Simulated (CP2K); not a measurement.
# CH6ClNSi (SMILES C[SiH](N)Cl): B3LYP/6-31G(d) (spherical functions)

Aim: the energy change on altering one bond length of CH6ClNSi at B3LYP/6-31G* (spherical functions), from 2 runs. 

Program for the calculation: CP2K 2026.2.

2 further runs of the same task are left out: 2 that didn't finish.

**1. The structure to begin with**

CH6ClNSi: 10 atoms, total charge 0, spin state singlet. SMILES: `C[SiH](N)Cl`. Geometry: relaxed at PBE0-D4/def2-TZVP. This is one conformer, not always the lowest.

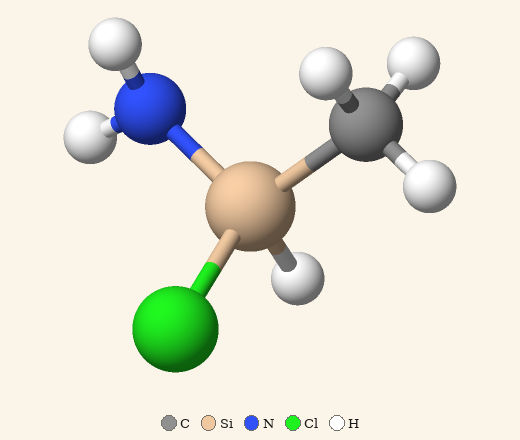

Viewed from a chosen angle; carbon grey, silicon light orange, nitrogen blue, chlorine green, hydrogen white.

**2. A single-point energy at B3LYP/6-31G(d) (spherical functions)**

File gas.inp:

```
&GLOBAL
  PROJECT_NAME gas
  RUN_TYPE ENERGY
  PRINT_LEVEL MEDIUM
&END

&FORCE_EVAL
  METHOD Quickstep
  &DFT
    BASIS_SET_FILE_NAME ./6_31gs.basis
    POTENTIAL_FILE_NAME POTENTIAL
    &QS
      METHOD GAPW
      EPS_DEFAULT 1.0E-10
    &END
    &MGRID
      CUTOFF 280
      REL_CUTOFF 50
      NGRIDS 4
    &END
    &POISSON
      PERIODIC NONE
      POISSON_SOLVER MULTIPOLE
    &END
    &SCF
      SCF_GUESS ATOMIC
      EPS_SCF 1.0E-07
      MAX_SCF 80
      ADDED_MOS 10
      &DIAGONALIZATION
        ALGORITHM STANDARD
      &END
      &MIXING
        METHOD DIRECT_P_MIXING
        ALPHA 0.4
      &END
    &END
    &XC
      &XC_FUNCTIONAL
        &HYB_GGA_XC_B3LYP
        &END
      &END
      &HF
        FRACTION 0.2
        &SCREENING
          EPS_SCHWARZ 1.0E-10
        &END
        &MEMORY
          MAX_MEMORY 1050
        &END
      &END
    &END
    &PRINT
      &MOMENTS
        PERIODIC F
        REFERENCE COM
        MAX_MOMENT 1
      &END
      &MO ON
        ENERGIES T
        OCCUPATION_NUMBERS T
        NDIGITS 6
        &EACH
          QS_SCF 0
        &END
        ADD_LAST NUMERIC
      &END
      &LOWDIN ON
      &END
      &HIRSHFELD OFF
      &END
    &END
  &END
  &SUBSYS
    &CELL
      ABC 10.6 10.4 10.4
      PERIODIC NONE
    &END
    &COORD
      C      4.311950     6.157900     4.983900
      Si     5.180650     4.560000     5.340100
      N      6.437050     4.818400     6.464300
      Cl     5.831150     3.805100     3.512700
      H      3.516250     6.007100     4.251900
      H      3.876750     6.567300     5.898500
      H      5.009350     6.891900     4.572100
      H      4.299750     3.508100     5.896100
      H      7.083750     5.580200     6.331100
      H      6.898950     4.028900     6.887300
    &END
    &KIND C
      BASIS_SET 6-31Gs
      POTENTIAL ALL
      LEBEDEV_GRID 194
      RADIAL_GRID 100
    &END
    &KIND Si
      BASIS_SET 6-31Gs
      POTENTIAL ALL
      LEBEDEV_GRID 194
      RADIAL_GRID 100
    &END
    &KIND N
      BASIS_SET 6-31Gs
      POTENTIAL ALL
      LEBEDEV_GRID 194
      RADIAL_GRID 100
    &END
    &KIND Cl
      BASIS_SET 6-31Gs
      POTENTIAL ALL
      LEBEDEV_GRID 194
      RADIAL_GRID 100
    &END
    &KIND H
      BASIS_SET 6-31Gs
      POTENTIAL ALL
      LEBEDEV_GRID 194
      RADIAL_GRID 100
    &END
  &END
&END
```

The run is started by

```sh
$ OMP_NUM_THREADS=1 cp2k.psmp gas.inp > gas.out
```

The log of the run:

```text
CP2K| version string:                                       CP2K version 2026.2
[...]
 GLOBAL| Method name                                                        CP2K
[...]
 GLOBAL| Run type                                                         ENERGY
[...]
 DFT| Spin restricted Kohn-Sham (RKS) calculation                            RKS
 DFT| Multiplicity                                                             1
[...]
 DFT| Charge                                                                   0
[...]
 FUNCTIONAL| HYB_GGA_XC_B3LYP:
[...]
 QS| Method:                                                                GAPW
[...]
 QS| Density cutoff [a.u.]:                                                140.0
[...]
 QS| Relative density cutoff [a.u.]:                                        25.0
[...]
                             - Atoms:                                         10
[...]
                             - Spherical basis functions:                     76
[...]
 Number of electrons:                                                         50
[...]
     1 P_Mix/Diag. 0.40E+00    6.1     0.49623066      -846.7494556814 -8.47E+02
[...]
    15 DIIS/Diag.  0.14E-06    1.3     0.00000006      -846.2435215817  3.41E-13
  *** SCF run converged in    15 steps ***
[...]
  Overlap energy of the core charge distribution:               0.00000299861050
  Self energy of the core charge distribution:               -409.87800075688898
  Core Hamiltonian energy:                                   -438.79241855355923
  Hartree energy:                                             111.78901552819170
  Exchange-correlation energy:                                -13.05181579514142
  Hartree-Fock Exchange energy:                               -12.39176436420372
[...]
                     Mulliken Population Analysis
 #  Atom  Element  Kind  Atomic population                           Net charge
       1     C        1          6.663874                             -0.663874
       2     Si       2         13.338145                              0.661855
       3     N        3          7.836337                             -0.836337
       4     Cl       4         17.300336                             -0.300336
       5     H        5          0.815951                              0.184049
       6     H        5          0.819959                              0.180041
       7     H        5          0.823909                              0.176091
       8     H        5          1.072311                             -0.072311
       9     H        5          0.666903                              0.333097
      10     H        5          0.662273                              0.337727
 # Total charge                             50.000000                 -0.000000
[...]
  Dipole moment [Debye]
    X=  0.5113073E+00 Y=  0.1386369E+01 Z=  0.1852251E+01  Total=      2.3694492
 ENERGY| Total FORCE_EVAL ( QS ) energy [hartree]           -846.243521581707682
[...]
```

Run time: 25 s. Hardware: 1 thread of Arm Neoverse V2, shared host; peak memory 0.64 GiB.

**3. The distorted shape**

File job.inp:

```
&GLOBAL
   PROJECT job
   RUN_TYPE ENERGY
   PRINT_LEVEL MEDIUM
&END GLOBAL

&FORCE_EVAL
   METHOD QUICKSTEP
   &DFT
      BASIS_SET_FILE_NAME ./6_31gs.basis
      POTENTIAL_FILE_NAME POTENTIAL
      &QS
         METHOD GAPW
         EPS_DEFAULT 1.0E-10
      &END QS
      ! plane-wave cutoff in Ry
      &MGRID
         CUTOFF 280
         REL_CUTOFF 50
         NGRIDS 4
      &END MGRID
      ! cluster boundary conditions
      &POISSON
         PERIODIC NONE
         POISSON_SOLVER MULTIPOLE
      &END POISSON
      &SCF
         SCF_GUESS ATOMIC
         EPS_SCF 1.0E-07
         MAX_SCF 100
         ADDED_MOS 3
         &DIAGONALIZATION
            ALGORITHM STANDARD
         &END DIAGONALIZATION
         &MIXING
            METHOD DIRECT_P_MIXING
            ALPHA 0.4
         &END MIXING
      &END SCF
      ! functional
      &XC
         &XC_FUNCTIONAL
            &HYB_GGA_XC_B3LYP
            &END HYB_GGA_XC_B3LYP
         &END XC_FUNCTIONAL
         ! exact exchange
         &HF
            FRACTION 0.2
            &SCREENING
               EPS_SCHWARZ 1.0E-10
            &END SCREENING
            &MEMORY
               MAX_MEMORY 1050
            &END MEMORY
         &END HF
      &END XC
      &PRINT
         &MOMENTS
            PERIODIC F
            REFERENCE COM
            MAX_MOMENT 1
         &END MOMENTS
         &MO ON
            ENERGIES T
            OCCUPATION_NUMBERS T
            NDIGITS 6
            &EACH
               QS_SCF 0
            &END EACH
            ADD_LAST NUMERIC
         &END MO
         &LOWDIN ON
         &END LOWDIN
         &HIRSHFELD OFF
         &END HIRSHFELD
         &MO_MOLDEN ON
            NDIGITS 8
         &END MO_MOLDEN
      &END PRINT
   &END DFT
   &SUBSYS
      ! box in angstrom
      &CELL
         ABC 10.6 10.4 10.6
         PERIODIC NONE
      &END CELL
      &COORD
         C     -1.021887     1.073549    -0.155457
         Si    -0.153187    -0.524351     0.200743
         N      1.103213    -0.265951     1.324943
         Cl     0.594900    -1.392500    -1.900800
         H     -1.817587     0.922749    -0.887457
         H     -1.457087     1.482949     0.759143
         H     -0.324487     1.807549    -0.567257
         H     -1.034087    -1.576251     0.756743
         H      1.749913     0.495849     1.191743
         H      1.565113    -1.055451     1.747943
      &END COORD
      &TOPOLOGY
         &CENTER_COORDINATES
         &END CENTER_COORDINATES
      &END TOPOLOGY
      &KIND C
         BASIS_SET 6-31Gs
         POTENTIAL ALL
         LEBEDEV_GRID 194
         RADIAL_GRID 100
      &END KIND
      &KIND Si
         BASIS_SET 6-31Gs
         POTENTIAL ALL
         LEBEDEV_GRID 194
         RADIAL_GRID 100
      &END KIND
      &KIND N
         BASIS_SET 6-31Gs
         POTENTIAL ALL
         LEBEDEV_GRID 194
         RADIAL_GRID 100
      &END KIND
      &KIND Cl
         BASIS_SET 6-31Gs
         POTENTIAL ALL
         LEBEDEV_GRID 194
         RADIAL_GRID 100
      &END KIND
      &KIND H
         BASIS_SET 6-31Gs
         POTENTIAL ALL
         LEBEDEV_GRID 194
         RADIAL_GRID 100
      &END KIND
   &END SUBSYS
&END FORCE_EVAL
```

The run is started by

```sh
$ OMP_NUM_THREADS=1 cp2k.psmp job.inp > job.out
```

The log of the run, cut to the lines that bear on the results:

```text
CP2K| version string:                                       CP2K version 2026.2
[...]
 GLOBAL| Method name                                                        CP2K
[...]
 GLOBAL| Run type                                                         ENERGY
[...]
 DFT| Spin restricted Kohn-Sham (RKS) calculation                            RKS
 DFT| Multiplicity                                                             1
[...]
 DFT| Charge                                                                   0
[...]
 FUNCTIONAL| HYB_GGA_XC_B3LYP:
[...]
 QS| Method:                                                                GAPW
[...]
 QS| Density cutoff [a.u.]:                                                140.0
[...]
 QS| Relative density cutoff [a.u.]:                                        25.0
[...]
                             - Atoms:                                         10
[...]
                             - Spherical basis functions:                     76
[...]
 Number of electrons:                                                         50
[...]
     1 P_Mix/Diag. 0.40E+00    6.0     0.49617020      -846.5753260929 -8.47E+02
[...]
    14 DIIS/Diag.  0.20E-06    1.3     0.00000010      -846.2296763344 -7.96E-13
  *** SCF run converged in    14 steps ***
[...]
  Overlap energy of the core charge distribution:               0.00000299489543
  Self energy of the core charge distribution:               -409.87800075688898
  Core Hamiltonian energy:                                   -438.96422011102152
  Hartree energy:                                             111.94679987529581
  Exchange-correlation energy:                                -12.99985035239621
  Hartree-Fock Exchange energy:                               -12.37539729994661
[...]
                     Mulliken Population Analysis
 #  Atom  Element  Kind  Atomic population                           Net charge
       1     C        1          6.668209                             -0.668209
       2     Si       2         13.262696                              0.737304
       3     N        3          7.827824                             -0.827824
       4     Cl       4         17.437991                             -0.437991
[...]
  Dipole moment [Debye]
    X=  0.3365868E-01 Y=  0.2111465E+01 Z=  0.3401668E+01  Total=      4.0038435
 ENERGY| Total FORCE_EVAL ( QS ) energy [hartree]           -846.229676334437613
[...]
```

Run time: 24 s. Hardware: 1 thread of Arm Neoverse V2, shared host; peak memory 0.64 GiB.

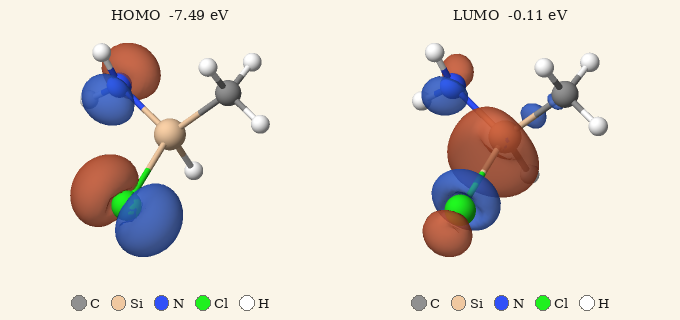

Frontier orbitals of this run, surfaces at ±0.2 Å^-3/2.

**4. Summary of results**

At B3LYP/6-31G* (spherical functions):

| quantity | value |
| --- | --- |
| first shape: total energy | -846.24352 Eh |
| first shape: dipole moment | 2.37 D |
| first shape: HOMO energy | -7.33 eV |
| first shape: LUMO energy | 1.25 eV |
| first shape: HOMO–LUMO gap | 8.58 eV |
| distorted shape: total energy | -846.22968 Eh |
| distorted shape: dipole moment | 4.00 D |
| distorted shape: HOMO energy | -7.49 eV |
| distorted shape: LUMO energy | -0.11 eV |
| distorted shape: HOMO–LUMO gap | 7.38 eV |
| energy change with the Si2–Cl4 bond stretched from 2.081 to 2.394 Å | 0.377 eV |

In words: With the Si2–Cl4 bond stretched from 2.081 to 2.394 Å the energy rises by 0.38 eV (36.4 kJ/mol). The first shape isn't relaxed at this level, so the change isn't measured from a minimum.
